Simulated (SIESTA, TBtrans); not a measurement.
# Green-function transport: 1,3-diethynylbenzene between adatoms on two Pt(111) faces, 3 x 3 cell, part 3 of 3

A study of how the conductance of 1,3-diethynylbenzene between adatoms on two Pt(111) faces, 3 x 3 cell changes with the level of theory. The current runs along the third cell vector; the first and last atoms are layers of the leads.

SIESTA 5.4.2 and TBtrans 5.4.2; PBE, numerical atomic orbitals (DZP), PseudoDojo norm-conserving files converted to PSML; other levels are named step by step (the session's first sound run).

So far, conductance (G₀): step 4 (transmission at zero bias, case PBE, DZP) 0.0649. Also open channels of the lead: step 4 16.2.

### Step 5. The junction at zero bias, case basis SZP

This step: PBE, numerical atomic orbitals (SZP), PseudoDojo norm-conserving files converted to PSML; periodic run of the junction (SIESTA 5.4.2).

Changed here: basis SZP. A smaller basis is cheaper as a rule and a larger one more complete; the conductance shows what that is worth. The electrode was run again at this level first.

DEV.fdf

```
SystemLabel DEV
NumberOfAtoms 88
NumberOfSpecies 3
%block ChemicalSpeciesLabel
  1 78 Pt
  2 6 C
  3 1 H
%endblock ChemicalSpeciesLabel
LatticeConstant 1.0 Ang
%block LatticeVectors
  8.421642 0.000000 0.000000
  4.210821 7.293356 0.000000
  0.000000 0.000000 31.066744
%endblock LatticeVectors
AtomicCoordinatesFormat Ang
%block AtomicCoordinatesAndAtomicSpecies
  0.000000 0.000000 1.146040 1
  1.403607 2.431119 1.146040 1
  2.807214 4.862237 1.146040 1
  2.807214 0.000000 1.146040 1
  4.210821 2.431119 1.146040 1
  5.614428 4.862237 1.146040 1
  5.614428 0.000000 1.146040 1
  7.018035 2.431119 1.146040 1
  8.421642 4.862237 1.146040 1
  1.403607 0.810373 3.438121 1
  2.807214 3.241491 3.438121 1
  4.210821 5.672610 3.438121 1
  4.210821 0.810373 3.438121 1
  5.614428 3.241491 3.438121 1
  7.018035 5.672610 3.438121 1
  7.018035 0.810373 3.438121 1
  8.421642 3.241491 3.438121 1
  9.825249 5.672610 3.438121 1
  2.807214 1.620746 5.730201 1
  4.210821 4.051864 5.730201 1
  5.614428 6.482983 5.730201 1
  5.614428 1.620746 5.730201 1
  7.018035 4.051864 5.730201 1
  8.421642 6.482983 5.730201 1
  8.421642 1.620746 5.730201 1
  9.825249 4.051864 5.730201 1
  11.228856 6.482983 5.730201 1
  4.210821 2.431119 7.793074 1
  4.764255 2.750653 9.751438 2
  5.283787 3.050614 10.791669 2
  7.589100 4.381626 11.094675 3
  5.902410 3.407787 12.031454 2
  7.112434 4.106415 12.032637 2
  8.658619 4.999131 13.241291 3
  7.717323 4.455658 13.241291 2
  5.296852 3.058157 13.241292 2
  4.355031 2.514381 13.241292 3
  7.112434 4.106415 14.449946 2
  5.902411 3.407787 14.451129 2
  7.589101 4.381627 15.387908 3
  5.283788 3.050614 15.690914 2
  4.764255 2.750653 16.731145 2
  4.210821 2.431119 18.689509 1
  1.403607 0.810373 20.752381 1
  2.807214 3.241491 20.752381 1
  4.210821 5.672610 20.752381 1
  4.210821 0.810373 20.752381 1
  5.614428 3.241491 20.752381 1
  7.018035 5.672610 20.752381 1
  7.018035 0.810373 20.752381 1
  8.421642 3.241491 20.752381 1
  9.825249 5.672610 20.752381 1
  2.807214 1.620746 23.044462 1
  4.210821 4.051864 23.044462 1
  5.614428 6.482983 23.044462 1
  5.614428 1.620746 23.044462 1
  7.018035 4.051864 23.044462 1
  8.421642 6.482983 23.044462 1
  8.421642 1.620746 23.044462 1
  9.825249 4.051864 23.044462 1
  11.228856 6.482983 23.044462 1
  0.000000 0.000000 25.336543 1
  1.403607 2.431119 25.336543 1
  2.807214 4.862237 25.336543 1
  2.807214 0.000000 25.336543 1
  4.210821 2.431119 25.336543 1
  5.614428 4.862237 25.336543 1
  5.614428 0.000000 25.336543 1
  7.018035 2.431119 25.336543 1
  8.421642 4.862237 25.336543 1
  1.403607 0.810373 27.628623 1
  2.807214 3.241491 27.628623 1
  4.210821 5.672610 27.628623 1
  4.210821 0.810373 27.628623 1
  5.614428 3.241491 27.628623 1
  7.018035 5.672610 27.628623 1
  7.018035 0.810373 27.628623 1
  8.421642 3.241491 27.628623 1
  9.825249 5.672610 27.628623 1
  2.807214 1.620746 29.920704 1
  4.210821 4.051864 29.920704 1
  5.614428 6.482983 29.920704 1
  5.614428 1.620746 29.920704 1
  7.018035 4.051864 29.920704 1
  8.421642 6.482983 29.920704 1
  8.421642 1.620746 29.920704 1
  9.825249 4.051864 29.920704 1
  11.228856 6.482983 29.920704 1
%endblock AtomicCoordinatesAndAtomicSpecies
XC.Functional GGA
XC.Authors PBE
PAO.BasisSize SZP
PAO.EnergyShift 0.01 Ry
PAO.SplitNorm 0.15
Mesh.Cutoff 300 Ry
ElectronicTemperature 300 K
Spin non-polarized
MaxSCFIterations 200
SCF.MustConverge true
SCF.DM.Tolerance 0.0001
SCF.H.Tolerance 0.001 eV
SCF.Mixer.Method Pulay
SCF.Mixer.Weight 0.05
SCF.Mixer.History 10
WriteMullikenPop 1
%block kgrid.MonkhorstPack
  4 0 0 0.0
  0 4 0 0.0
  0 0 2 0.0
%endblock kgrid.MonkhorstPack
%block TS.Elecs
  Left
  Right
%endblock TS.Elecs
%block TS.Elec.Left
  HS ELEC.TSHS
  chemical-potential Left
  semi-inf-direction -A3
  electrode-position 1
  bulk false
  Eta 0.0001 eV
  Out-of-core true
  tbt.Out-of-core false
%endblock TS.Elec.Left
%block TS.Elec.Right
  HS ELEC.TSHS
  chemical-potential Right
  semi-inf-direction +A3
  electrode-position end -1
  bulk false
  Eta 0.0001 eV
  Out-of-core true
  tbt.Out-of-core false
%endblock TS.Elec.Right
%block TS.ChemPots
  Left
  Right
%endblock TS.ChemPots
%block TS.ChemPot.Left
  mu V/2
  contour.eq
    begin
      C-Left
      T-Left
    end
%endblock TS.ChemPot.Left
%block TS.Contour.C-Left
  part circle
  from -120.0 eV + V/2 to -10 kT + V/2
  points 40
  method g-legendre
%endblock TS.Contour.C-Left
%block TS.Contour.T-Left
  part tail
  from prev to inf
  points 10
  method g-fermi
%endblock TS.Contour.T-Left
%block TS.ChemPot.Right
  mu -V/2
  contour.eq
    begin
      C-Right
      T-Right
    end
%endblock TS.ChemPot.Right
%block TS.Contour.C-Right
  part circle
  from -120.0 eV - V/2 to -10 kT - V/2
  points 40
  method g-legendre
%endblock TS.Contour.C-Right
%block TS.Contour.T-Right
  part tail
  from prev to inf
  points 10
  method g-fermi
%endblock TS.Contour.T-Right
TS.Elecs.Neglect.Principal true
TS.Contours.Eq.Pole 2.5 eV
%block TS.Contours.nEq
  neq
%endblock TS.Contours.nEq
%block TS.Contour.nEq.neq
  part line
  from -|V|/2 - 5 kT to |V|/2 + 5 kT
  delta 0.02 eV
  method mid-rule
%endblock TS.Contour.nEq.neq
SaveElectrostaticPotential true
DM.UseSaveDM true
SolutionMethod diagon
TS.HS.Save true
```

Started as:

```sh
OMP_NUM_THREADS=1 mpirun -n 4 siesta DEV.fdf > szp.scf0.out
```

The log of the run:

```text
[...]
initatomlists: Number of atoms, orbitals, and projectors:     88  1068  2468
siesta: k-grid: Number of k-points = 23
Attempting to read DM from file... Failed...
InitMesh: MESH = 80 x 80 x 324 = 2073600
[...]
iscf     Eharris(eV)        E_KS(eV)     FreeEng(eV)     dDmax    Ef(eV) dHmax(eV)
[...]
scf:   31  -264535.173270  -264535.173275  -264535.530446  0.000011 -3.788829  0.001320
   scf:   32  -264535.173257  -264535.173266  -264535.530447  0.000015 -3.788908  0.001109
   scf:   33  -264535.173231  -264535.173248  -264535.530450  0.000043 -3.788981  0.001185
   scf:   34  -264535.173240  -264535.173244  -264535.530450  0.000011 -3.789018  0.000899
[...]
SCF Convergence by DM+H criterion
max |DM_out - DM_in|         :     0.0000107068
max |H_out - H_in|      (eV) :     0.0008988146
SCF cycle converged after 34 iterations
siesta:         Total = -264535.173244
siesta:         Fermi =      -3.789018
dhscf: Vacuum level (max, mean) =    2.937817    2.487616 eV
Job completed
```

Run time: 22 min. Hardware: 4 MPI ranks of Arm Neoverse V1, shared host; peak memory 1.5 GiB.

Numbers from this step:

```yaml
free_energy: -264535.5305 eV
fermi_energy: -3.789 eV
orbitals: 1068
```

The largest force on an atom between the electrode layers is 11 eV/Å, so this geometry lies far from its minimum at this level.

### Step 6. Transmission at zero bias, case basis SZP

This step: PBE, numerical atomic orbitals (SZP), PseudoDojo norm-conserving files converted to PSML; Hamiltonian of the periodic cell between leads' self-energies (TBtrans 5.4.2).

TBT.fdf

```
TS.Voltage 0 eV
TBT.HS DEV.TSHS
%block TBT.k
  4 0 0 0.0
  0 4 0 0.0
  0 0 1 0.0
%endblock TBT.k
%block TBT.Contour.line
  from -1.02 eV to 1.02 eV
  delta 0.04 eV
  method mid-rule
%endblock TBT.Contour.line
TBT.T.Bulk true
TBT.DOS.Gf true
TBT.T.Eig 3
TBT.Elecs.Eta 0.0001 eV
%include DEV.fdf
```

Started as:

```sh
OMP_NUM_THREADS=1 mpirun -n 4 tbtrans TBT.fdf > szp.tbt0.out
```

The log of the run:

```text
[set-up: chosen lines alone; mixer, timer, moment and ruler lines and repeats of a warning are left out throughout]
                           *  WELCOME TO TBtrans  *
reinit: Reading from file TBT.fdf
reinit: System Label: DEV
tbt: Number of transport k-points = 10
tbt: Electronic temperature (reference)             =  300.0000 K
tbt: No applied bias
tbt:           >> Electrodes <<
tbt: >> Left
tbt:   Chemical shift                               =    0.000000 eV
tbt:   Electronic temperature                       =  300.000000 K
[...]
tbt:   Electronic temperature                       =  300.000000 K
tbt:   Electrode self-energy imaginary Eta          =  0.1000E-03 eV
ts:              >> TBtrans contour <<
 Left principal cell is perfect!
 Right principal cell is perfect!
Region (34): [A]-device
  [ 28 -- 61 ]
  [ 1 -- 27 ]
  [ 28 -- 31 ]
  [ 62 -- 88 ]
  [ 43 -- 61 ]
Region (3): [TRI] device region
tbt: [memory] sum of electrode and sparse: 33.104 MB
tbt: Estimated file size of DEV.TBT.nc: 2.101 MB
[...]
Currents (ensure entire Fermi function window):
Left -> Right, V [V] / I [A]:  0.00000     V /  0.00000     A
Left -> Right, V [V] / P [W]:  0.00000     V /  0.00000     W
```

Run time: 9.4 min. Hardware: 4 MPI ranks; peak memory 0.42 GiB.

Numbers from this step:

- transmission at the Fermi level: 0.02461
- conductance: 0.02642 G₀

One spin. The transmission by energy, zero at the Fermi level:

```tsv
energy (eV)	transmission
-1.000	0.473
-0.800	0.371
-0.600	0.201
-0.440	0.211
-0.400	0.208
-0.200	0.0579
0.000	0.0246
0.200	0.0113
0.400	0.00106
0.600	1.9e-4
0.800	1.1e-4
1.000	5.0e-5
```

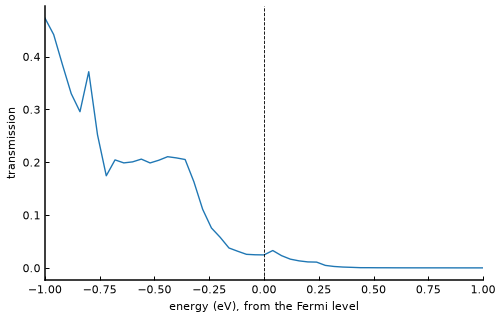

Transmission, plotted against energy.

The conductance is 0.0264 G0, 0.41 times that of the case PBE, DZP. The largest eigenchannels at the Fermi level pass 0.022 and 0.0030 (means over the transverse mesh).

### Step 7. Levels compared

This step: transmission of one junction over levels of basis, functional and code, with cost (SIESTA post-processed).

The levels are set side by side. They share one geometry, unless a row names other leads, so they differ by the settings that each row names.

Times from shared hosts. Ladder, by row:

```tsv
level	program	T at E_F, sum over listed spins	conductance (G0)	r.m.s. of T(E) from the first row	core-minutes, all zero-bias steps
PBE, DZP	TBtrans	0.06523	0.06491	0	349.1
basis SZP	TBtrans	0.02461	0.02642	0.07247	131.8
```

1e-10 stands for smaller values and for energies where a level's lead has no channel. Table of transmission by energy, zero at the Fermi level:

```tsv
energy (eV)	PBE, DZP	basis SZP
-1.000	0.343	0.473
-0.880	0.381	0.330
-0.800	0.479	0.371
-0.760	0.352	0.252
-0.640	0.303	0.199
-0.520	0.300	0.199
-0.400	0.326	0.208
-0.360	0.360	0.205
-0.280	0.279	0.111
-0.160	0.0964	0.0377
-0.040	0.0604	0.0249
0.000	0.0652	0.0246
0.040	0.0717	0.0329
0.160	0.0361	0.0133
0.280	0.0143	0.00475
0.400	0.00304	0.00106
0.520	7.7e-4	2.8e-4
0.640	3.7e-4	1.5e-4
0.760	1.6e-4	1.0e-4
0.880	1.1e-4	5.7e-5
1.000	8.8e-5	5.0e-5
```

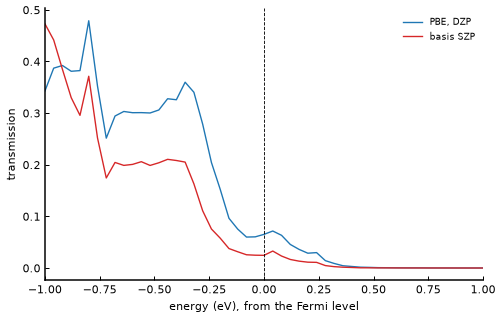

Transmission, plotted against energy.

### Step 8. Summary of results

```yaml
conductance_pbe_dzp: 0.0649 G₀
conductance_basis_szp: 0.0264 G₀
```

The conductance is 0.0649 G0 by PBE, DZP and spans 0.0264 (basis SZP) to 0.0649 G0 (PBE, DZP) over the 2 levels of the ladder counted here; side tests aren't counted. So the choice decides the result. Among rungs that give a conductance the cost spans 132 to 349 core-minutes on shared hosts, where costs within about 30 % count as alike and the number of cycles enters too; no other level comes within 10 % of the conductance by PBE, DZP. The geometry stands as built, unrelaxed; at zero bias the first case bears forces up to 8.6 eV/Å on atoms away from the electrode layers. Semilocal functionals misplace molecular levels, as a rule towards the Fermi level. The lower face lies in the electrode layer itself, so the junction's own Hamiltonian is kept there and the leads enter by their self-energies alone. In the case basis SZP T(E) doesn't run one way near the Fermi level; it lies from 0.023 to 0.033 within 0.08 eV. The transverse mesh and the energy step were not refined, so the conductance is not shown to be converged. Spin-orbit coupling is left out. Of the session's 7 records, 1 is not shown: repeated electrode runs and relaxations, cycles of the same form as earlier ones, some side tests of settings, or summaries that rest on unsound runs.

[Logs are printed without paths, hosts, clocks, repeated set-up lines and the standing remarks that a program may print on its own settings, such as how far it seeks lower states.]

[Hosts, paths, dates, database ids (printed as entryN), source tags and the programs' standing remarks are cut or masked in the printed files.]

[The hand estimate by Mott's formula is printed only where it lies within 25 % of the full integral.]
